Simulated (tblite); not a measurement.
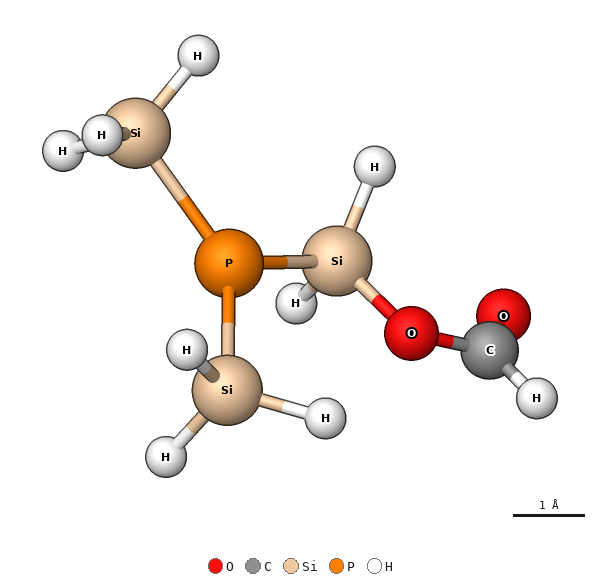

**Figure 1.** The input geometry (ball-and-stick view, seen at a tilt). Bond lengths as drawn: C–H 1.10 Å, C–O 1.19 to 1.33 Å, H–Si 1.45 to 1.46 Å, O–Si 1.66 Å and P–Si 2.27 to 2.30 Å.

# Run report: CH$_{9}$O$_{2}$PSi$_{3}$ (charge +1), frequency calculation

The run: frequency calculation of CH$_{9}$O$_{2}$PSi$_{3}$, charge +1, multiplicity 2. Method and program: GFN2-xTB harmonic vibrations, gas phase (tblite 0.8.0).

It belongs to a series of runs on one base structure; here: electron removed.

What the program printed:
```
mode    cm-1     km/mol
  1     -34.9      0.04
  2      -5.1      0.08
  3      17.2      0.43
  4      46.7      0.43
  5      49.1      4.10
  6      67.9      2.01
  7      74.9      9.05
  8      87.6      8.88
  9     135.9      5.73
 10     259.4     15.65
 11     295.2      1.30
 12     431.9     29.83
 13     433.6     54.54
 14     460.7     23.14
 15     472.7     13.91
 16     493.5     96.92
 17     508.2     90.87
 18     538.1    104.41
 19     599.2     21.46
 20     659.9     78.58
 21     690.6    111.27
 22     707.9     40.99
 23     709.0     35.46
 24     714.4    215.17
 25     717.8    227.08
 26     720.0    514.76
 27     728.1    448.36
 28     740.5    147.66
 29     802.2    102.35
 30     945.7      3.01
 31    1116.8    517.55
 32    1298.7     28.43
 33    1782.4    384.09
 34    2267.1     46.97
 35    2286.4     88.27
 36    2287.4      8.60
 37    2299.0    113.65
 38    2305.5    119.63
 39    2312.0    186.93
 40    2320.8     59.85
 41    2330.3    190.99
 42    2907.8     28.10
```

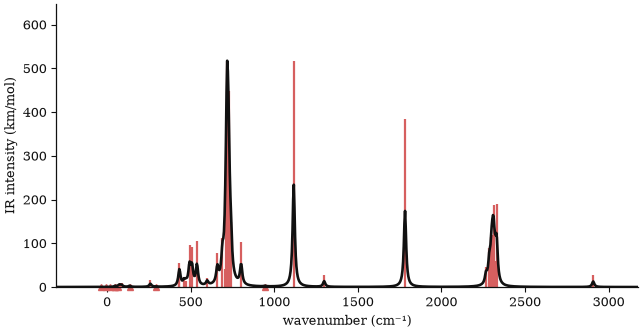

**Figure 2.** Harmonic infrared spectrum, unscaled: sticks (degenerate modes added up, dark ones marked on the axis) with a Lorentzian envelope of 16 cm⁻¹ full width, scaled to the tallest stick; imaginary modes are drawn at negative wavenumbers. 42 modes from 35i to 2908 cm⁻¹, 1 imaginary beyond 8i (35i cm⁻¹): not a clean minimum; so soft a mode can be a shallow saddle, an incomplete relaxation or noise of the force constants. The strongest line is at 1117 cm⁻¹ (518 km/mol).

This output came from the following input.

Input file:
```
{"job": {"kind": "ir", "xc": "GFN2-xTB", "basis": "xTB"}, "charge": 1, "multiplicity": 2}
O      3.230309     2.013034     0.915845
C      3.132354     0.843830     0.727531
O      1.965842     0.277050     0.423556
Si     0.686677     1.329812     0.335409
P     -0.859642    -0.253881    -0.157198
Si    -0.145142    -2.222293    -1.117267
Si    -3.006759     0.267773     0.447433
H      3.946927     0.111878     0.778478
H      0.821529     2.230980    -0.798671
H      0.365193     1.890325     1.638544
H     -1.183122    -3.161573    -0.696190
H      1.175173    -2.445544    -0.536102
H     -0.151442    -1.908721    -2.546716
H     -3.652053    -1.038852     0.524891
H     -2.858549     0.962534     1.723460
H     -3.474893     1.112590    -0.647743
```

The first line tells a small driver script what to run in tblite; the rest is the geometry in Å.

Launched with:
```bash
OMP_NUM_THREADS=1 python <driver script> task.json out
```

Key numbers:

```json
{"quantity": "outcome", "value": "converged"}
{"quantity": "total energy", "value": "−603.9451 eV"}
{"quantity": "zero-point energy", "value": "55.2130 kcal/mol"}
{"quantity": "hardware", "value": "1 CPU thread, shared host"}
{"quantity": "wall time", "value": "0.97 s"}
{"quantity": "peak memory", "value": "0.18 GiB"}
```

Hardware: one thread of Intel Xeon at 2.6 GHz. The machine was shared with other jobs.
